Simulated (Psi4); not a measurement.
# Energy and gradient calculation, with input and output: SiH3SO

- system: SiH3SO, multiplicity 2, SMILES O[SiH2][S]
- method: TPSS/pcseg-1, UKS (Psi4 1.11)

The geometry comes from this level: PBE0-D4/def2-TZVP.

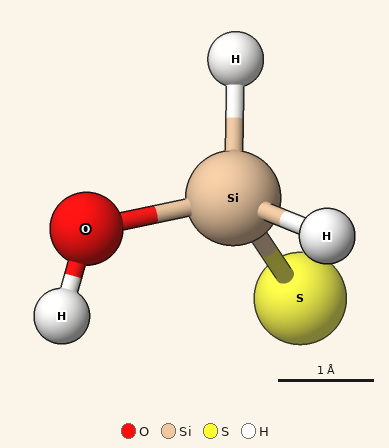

Fig. 1: The input geometry (ball-and-stick view, seen at a tilt). Bond lengths as drawn: H–O 0.96 Å, H–Si 1.48 to 1.49 Å, O–Si 1.64 Å and S–Si 2.11 Å.

**The input (input.json)**
```
{
 "schema_name": "qcschema_input",
 "schema_version": 1,
 "molecule": {
  "schema_name": "qcschema_molecule",
  "schema_version": 2,
  "symbols": ["O", "Si", "S", "H", "H", "H"],
  "geometry": [-0.95657936, -2.36744889, 0.13530439, 0.50512379, 0.35640235, 0.33561536, -1.63140056, 3.55098436, -0.75607942, -1.83360126, -2.7448272, -1.40444446, 2.70986726, 0.52609975, -1.40992466, 1.2861476, 0.55784715, 3.01203447],
  "molecular_charge": 0,
  "molecular_multiplicity": 2,
  "fix_symmetry": "c1",
  "fix_com": true,
  "fix_orientation": true
 },
 "driver": "gradient",
 "model": {
  "method": "tpss",
  "basis": "pcseg-1"
 },
 "keywords": {
  "reference": "uks",
  "puream": true,
  "e_convergence": 1e-09,
  "d_convergence": 1e-08,
  "scf_type": "pk",
  "dft_radial_points": 99,
  "dft_spherical_points": 590,
  "maxiter": 200
 }
}
```

Launched with:
```bash
psi4 --qcschema input.json -n 1 --memory 1600MB
```

**Log**
```
Psi4 1.11 release

gradient() will perform analytic gradient computation.

   => Loading Basis Set <=

    Name: PCSEG-1
    Role: ORBITAL
    Keyword: BASIS

         ---------------------------------------------------------
                                   SCF
                              UKS Reference
                        1 Threads,   1525 MiB Core
         ---------------------------------------------------------

  ==> Geometry <==

    Molecular point group: c1
    Full point group: C1

    Geometry (in Bohr), charge = 0, multiplicity = 2:

       Center              X                  Y                   Z               Mass
    ------------   -----------------  -----------------  -----------------  -----------------
         O           -0.956579360000    -2.367448890000     0.135304390000    15.994914619570
         SI           0.505123790000     0.356402350000     0.335615360000    27.976926534650
         S           -1.631400560000     3.550984360000    -0.756079420000    31.972071174400
         H           -1.833601260000    -2.744827200000    -1.404444460000     1.007825032230
         H            2.709867260000     0.526099750000    -1.409924660000     1.007825032230
         H            1.286147600000     0.557847150000     3.012034470000     1.007825032230

  Running in c1 symmetry.

  Rotational constants: A =      0.63760  B =      0.10412  C =      0.09336 [cm^-1]
  Rotational constants: A =  19114.89732  B =   3121.29188  C =   2798.83682 [MHz]
  Nuclear repulsion =  143.416104003592295

  Charge       = 0
  Multiplicity = 2
  Electrons    = 41
  Nalpha       = 21
  Nbeta        = 20

  ==> Algorithm <==

  SCF Algorithm Type is PK.
  DIIS enabled.
  MOM disabled.
  Fractional occupation disabled.
  Guess Type is SAD.
  Energy threshold   = 1.00e-09
  Density threshold  = 1.00e-08
  Integral threshold = 1.00e-12

  ==> Primary Basis <==

  Basis Set: PCSEG-1
    Blend: PCSEG-1
    Number of shells: 31
    Number of basis functions: 65
    Number of Cartesian functions: 68
    Spherical Harmonics?: true
    Max angular momentum: 2

  ==> DFT Potential <==

   => LibXC <=

    Version 7.1.2

   => Composite Functional: TPSS <=

    TPSS Meta-GGA XC Functional

    Deriv               =              1
    GGA                 =           TRUE
    Meta                =           TRUE

    Exchange Hybrid     =          FALSE
    MP2 Hybrid          =          FALSE

   => Exchange Functionals <=

    1.0000   XC_MGGA_X_TPSS

   => Correlation Functionals <=

    1.0000   XC_MGGA_C_TPSS

   => LibXC Density Thresholds  <==

    XC_MGGA_C_TPSS:  1.00E-15
    XC_MGGA_X_TPSS:  1.00E-15

   => Molecular Quadrature <=

    Radial Scheme          =       TREUTLER
    Pruning Scheme         =           NONE
    Nuclear Scheme         =       TREUTLER

    Blocking Scheme        =         OCTREE
    BS radius alpha        =              1
    Pruning alpha          =              1
    Radial Points          =             99
    Spherical Points       =            590
    Total Points           =         334937
    Total Blocks           =           2465
    Max Points             =            256
    Max Functions          =             64
    Weights Tolerance      =       1.00E-15

  ==> Integral Setup <==

  Using in-core PK algorithm.
   Calculation information:
      Number of atoms:                   6
      Number of AO shells:              31
      Number of primitives:             72
      Number of atomic orbitals:        68
      Number of basis functions:        65

      Integral cutoff                 1.00e-12
      Number of threads:                 1

  Performing in-core PK
  Using 4603170 doubles for integral storage.
  We computed 114796 shell quartets total.
  Whereas there are 123256 unique shell quartets.

  ==> DiskJK: Disk-Based J/K Matrices <==

    J tasked:                  Yes
    K tasked:                   No
    wK tasked:                  No
    Memory [MiB]:              136
    Schwarz Cutoff:          1E-12

  Cached 50.0% of DFT collocation blocks in 0.640 [GiB].

  Minimum eigenvalue in the overlap matrix is 1.0544147085E-02.
  Reciprocal condition number of the overlap matrix is 2.4141526090E-03.
    Using symmetric orthogonalization.

  ==> Pre-Iterations <==

  SCF Guess: Superposition of Atomic Densities via on-the-fly atomic UHF (no occupation information).

   -------------------------
    Irrep   Nso     Nmo
   -------------------------
     A         65      65
   -------------------------
    Total      65      65
   -------------------------

  ==> Iterations <==

                        Total Energy        Delta E     RMS |[F,P]|

   @UKS iter SAD:  -764.36864446828667   -7.64369e+02   0.00000e+00
   @UKS iter   1:  -764.51216479981122   -1.43520e-01   1.15552e-02 ADIIS/DIIS
   @UKS iter   2:  -762.92515005955624    1.58701e+00   2.78975e-02 ADIIS/DIIS
   @UKS iter   3:  -764.69462224932204   -1.76947e+00   3.82867e-03 ADIIS/DIIS
   @UKS iter   4:  -764.73366013639941   -3.90379e-02   1.85389e-03 ADIIS/DIIS
   @UKS iter   5:  -764.74469668703193   -1.10366e-02   7.30362e-04 ADIIS/DIIS
   @UKS iter   6:  -764.74658330141051   -1.88661e-03   1.35453e-04 ADIIS/DIIS
   @UKS iter   7:  -764.74663733385682   -5.40324e-05   3.94938e-05 DIIS
   @UKS iter   8:  -764.74664607950069   -8.74564e-06   1.61252e-05 DIIS
   @UKS iter   9:  -764.74664931811481   -3.23861e-06   9.17164e-06 DIIS
   @UKS iter  10:  -764.74665182283832   -2.50472e-06   5.59732e-06 DIIS
   @UKS iter  11:  -764.74665273662526   -9.13787e-07   2.35652e-06 DIIS
   @UKS iter  12:  -764.74665282053957   -8.39143e-08   7.03143e-07 DIIS
   @UKS iter  13:  -764.74665282307683   -2.53726e-09   1.71153e-07 DIIS
   @UKS iter  14:  -764.74665282318097   -1.04137e-10   8.76030e-08 DIIS
   @UKS iter  15:  -764.74665282320643   -2.54659e-11   1.29925e-08 DIIS
   @UKS iter  16:  -764.74665282320700   -5.68434e-13   5.10333e-09 DIIS
  Energy and wave function converged.

  ==> Post-Iterations <==

   Electrons on quadrature grid:
      Nalpha   =   20.9999998240 ; deviation = -1.760e-07
      Nbeta    =   19.9999998192 ; deviation = -1.808e-07
      Ntotal   =   40.9999996432 ; deviation = -3.568e-07

   @Spin Contamination Metric:   3.151968233E-03
   @S^2 Expected:                7.500000000E-01
   @S^2 Observed:                7.531519682E-01
   @S   Expected:                5.000000000E-01
   @S   Observed:                5.000000000E-01

    Orbital Energies [Eh]
    ---------------------

    Alpha Occupied:

       1A    -88.355459     2A    -65.712210     3A    -18.899407
       4A     -7.747825     5A     -5.739201     6A     -5.727643
       7A     -5.721549     8A     -5.158012     9A     -3.537119
      10A     -3.535546    11A     -3.533712    12A     -0.964708
      13A     -0.675052    14A     -0.533141    15A     -0.437918
      16A     -0.369823    17A     -0.355473    18A     -0.318062
      19A     -0.290653    20A     -0.277273    21A     -0.249652

    Alpha Virtual:

      22A     -0.011188    23A      0.010283    24A      0.046997
      25A      0.059819    26A      0.066618    27A      0.137601
      28A      0.143605    29A      0.187742    30A      0.247924
      31A      0.267520    32A      0.286849    33A      0.310629
      34A      0.396510    35A      0.424193    36A      0.440409
      37A      0.489371    38A      0.514253    39A      0.586994
      40A      0.595121    41A      0.602547    42A      0.673514
      43A      0.736204    44A      0.740675    45A      0.828984
      46A      0.872171    47A      0.924861    48A      0.979154
      49A      1.031866    50A      1.101376    51A      1.476674
      52A      1.633427    53A      1.790762    54A      1.869269
      55A      1.923459    56A      1.983505    57A      2.038581
      58A      2.270388    59A      2.350757    60A      2.362761
      61A      2.572866    62A      2.595387    63A      2.683467
      64A      2.866960    65A      3.458020

    Beta Occupied:

       1A    -88.350353     2A    -65.712364     3A    -18.899519
       4A     -7.743356     5A     -5.725162     6A     -5.724784
       7A     -5.718685     8A     -5.158177     9A     -3.537342
      10A     -3.535746    11A     -3.533916    12A     -0.964861
      13A     -0.644310    14A     -0.529596    15A     -0.431752
      16A     -0.365263    17A     -0.350063    18A     -0.310072
      19A     -0.283030    20A     -0.237876

    Beta Virtual:

      21A     -0.210072    22A     -0.009903    23A      0.016223
      24A      0.051747    25A      0.061869    26A      0.073719
      27A      0.139268    28A      0.148725    29A      0.192407
      30A      0.252116    31A      0.272259    32A      0.317746
      33A      0.320053    34A      0.408961    35A      0.429756
      36A      0.446067    37A      0.492893    38A      0.529487
      39A      0.599800    40A      0.649300    41A      0.657280
      42A      0.686528    43A      0.746145    44A      0.774315
      45A      0.830478    46A      0.873250    47A      0.933434
      48A      0.981238    49A      1.037383    50A      1.115557
      51A      1.477323    52A      1.633627    53A      1.793197
      54A      1.879024    55A      1.934963    56A      1.991550
      57A      2.048013    58A      2.271291    59A      2.352768
      60A      2.367913    61A      2.575343    62A      2.599252
      63A      2.683794    64A      2.867214    65A      3.457931

    Final Occupation by Irrep:
              A
    DOCC [    20 ]
    SOCC [     1 ]
    NA   [    21 ]
    NB   [    20 ]

  @UKS Final Energy:  -764.74665282320700

   => Energetics <=

    Nuclear Repulsion Energy =            143.4161040035922952
    One-Electron Energy =               -1342.0043176976819268
    Two-Electron Energy =                 490.2443614627729858
    DFT Exchange-Correlation Energy =     -56.4028005918904256
    Empirical Dispersion Energy =           0.0000000000000000
    VV10 Nonlocal Energy =                  0.0000000000000000
    Total Energy =                       -764.7466528232070004

  UHF NO Occupations:
  HONO-2 :   19  A 1.9998193
  HONO-1 :   20  A 1.9988347
  HONO-0 :   21  A 1.0000000
  LUNO+0 :   22  A 0.0011653
  LUNO+1 :   23  A 0.0001807
  LUNO+2 :   24  A 0.0001182
  LUNO+3 :   25  A 0.0000858

Computation Completed

Properties will be evaluated at   0.000000,   0.000000,   0.000000 [a0]

Properties computed using the SCF density matrix

 Multipole Moments:

 ------------------------------------------------------------------------------------
     Multipole            Electronic (a.u.)      Nuclear  (a.u.)        Total (a.u.)
 ------------------------------------------------------------------------------------

 L = 1.  Multiply by 2.5417464519 to convert [e a0] to [Debye]
 Dipole X            :         24.6501134          -24.5208972            0.1292162
 Dipole Y            :        -41.5573250           41.2049112           -0.3524138
 Dipole Z            :          5.7879256           -6.1185552           -0.3306296
 Magnitude           :                                                    0.5002082

 ------------------------------------------------------------------------------------

	total time  =         77 seconds =       1.28 minutes

         ------------------------------------------------------------
                                   SCF GRAD
         ------------------------------------------------------------

  ==> Geometry <==

    Molecular point group: c1
    Full point group: C1

    Geometry (in Bohr), charge = 0, multiplicity = 2:

       Center              X                  Y                   Z               Mass
    ------------   -----------------  -----------------  -----------------  -----------------
         O           -0.956579360000    -2.367448890000     0.135304390000    15.994914619570
         SI           0.505123790000     0.356402350000     0.335615360000    27.976926534650
         S           -1.631400560000     3.550984360000    -0.756079420000    31.972071174400
         H           -1.833601260000    -2.744827200000    -1.404444460000     1.007825032230
         H            2.709867260000     0.526099750000    -1.409924660000     1.007825032230
         H            1.286147600000     0.557847150000     3.012034470000     1.007825032230

  Nuclear repulsion =  143.416104003592295

  ==> Basis Set <==

  Basis Set: PCSEG-1
    Blend: PCSEG-1
    Number of shells: 31
    Number of basis functions: 65
    Number of Cartesian functions: 68
    Spherical Harmonics?: true
    Max angular momentum: 2

  ==> DirectJKGrad: Integral-Direct SCF Gradients <==

    Gradient:                    1
    J tasked:                  Yes
    K tasked:                   No
    wK tasked:                  No
    Integrals threads:           1
    Schwarz Cutoff:          1E-12

  ==> DFT Potential <==

   => LibXC <=

    Version 7.1.2

   => Composite Functional: TPSS <=

    TPSS Meta-GGA XC Functional

    Deriv               =              1
    GGA                 =           TRUE
    Meta                =           TRUE

    Exchange Hybrid     =          FALSE
    MP2 Hybrid          =          FALSE

   => Exchange Functionals <=

    1.0000   XC_MGGA_X_TPSS

   => Correlation Functionals <=

    1.0000   XC_MGGA_C_TPSS

   => LibXC Density Thresholds  <==

    XC_MGGA_C_TPSS:  1.00E-15
    XC_MGGA_X_TPSS:  1.00E-15

   => Molecular Quadrature <=

    Radial Scheme          =       TREUTLER
    Pruning Scheme         =           NONE
    Nuclear Scheme         =       TREUTLER

    Blocking Scheme        =         OCTREE
    BS radius alpha        =              1
    Pruning alpha          =              1
    Radial Points          =             99
    Spherical Points       =            590
    Total Points           =         334937
    Total Blocks           =           2465
    Max Points             =            256
    Max Functions          =             64
    Weights Tolerance      =       1.00E-15

  -Total Gradient:
     Atom            X                  Y                   Z
    ------   -----------------  -----------------  -----------------
       1        0.001561471692     0.014126267782    -0.012488076809
       2       -0.010285136759    -0.011911993034    -0.002470587117
       3        0.003232171050    -0.006160060060     0.001936405321
       4        0.007875905841     0.004276036042     0.013378552400
       5       -0.001750677406    -0.000690574810     0.000913501845
       6       -0.000630937081     0.000342235714    -0.001282193370

	total time  =          8 seconds =       0.13 minutes

    Psi4 run time: 0:01:25.10
```

**File result.json**
```
{
 "driver": "gradient",
 "model": {
  "method": "tpss",
  "basis": "pcseg-1"
 },
 "success": true,
 "return_result": [0.001561471691693475, 0.01412626778233278, -0.012488076809135773, -0.010285136759291193, -0.011911993034489032, -0.0024705871173126472, 0.0032321710501423406, -0.006160060060154404, 0.0019364053207698434, 0.007875905841446929, 0.004276036042488857, 0.013378552400469035, -0.0017506774056555569, -0.0006905748102778875, 0.0009135018454299454, -0.0006309370812644516, 0.00034223571362949207, -0.0012821933697869103],
 "properties": {
  "calcinfo_nbasis": 65,
  "calcinfo_nmo": 65,
  "calcinfo_nalpha": 21,
  "calcinfo_nbeta": 20,
  "calcinfo_natom": 6,
  "nuclear_repulsion_energy": 143.4161040035923,
  "return_energy": -764.746652823207,
  "return_gradient": [0.001561471691693475, 0.01412626778233278, -0.012488076809135773, -0.010285136759291193, -0.011911993034489032, -0.0024705871173126472, 0.0032321710501423406, -0.006160060060154404, 0.0019364053207698434, 0.007875905841446929, 0.004276036042488857, 0.013378552400469035, -0.0017506774056555569, -0.0006905748102778875, 0.0009135018454299454, -0.0006309370812644516, 0.00034223571362949207, -0.0012821933697869103],
  "scf_one_electron_energy": -1342.004317697682,
  "scf_two_electron_energy": 490.244361462773,
  "scf_xc_energy": -56.402800591890426,
  "scf_dipole_moment": [0.12921623103494184, -0.3524137628236659, -0.3306295907042358],
  "scf_total_energy": -764.746652823207,
  "scf_total_gradient": [0.001561471691693475, 0.01412626778233278, -0.012488076809135773, -0.010285136759291193, -0.011911993034489032, -0.0024705871173126472, 0.0032321710501423406, -0.006160060060154404, 0.0019364053207698434, 0.007875905841446929, 0.004276036042488857, 0.013378552400469035, -0.0017506774056555569, -0.0006905748102778875, 0.0009135018454299454, -0.0006309370812644516, 0.00034223571362949207, -0.0012821933697869103],
  "scf_iterations": 16
 }
}
```

**Summary**

```csv
quantity,value
outcome,converged
total energy,−764.746653 hartree
basis functions,65
largest force,0.973 eV/Å
⟨S²⟩,0.753
dipole moment,1.27 D
hardware,"1 thread of Intel Xeon @ 2.50GHz (Skylake/Cascade Lake), 16 GiB of memory available, shared host"
wall time,87 s
peak memory,0.92 GiB
```
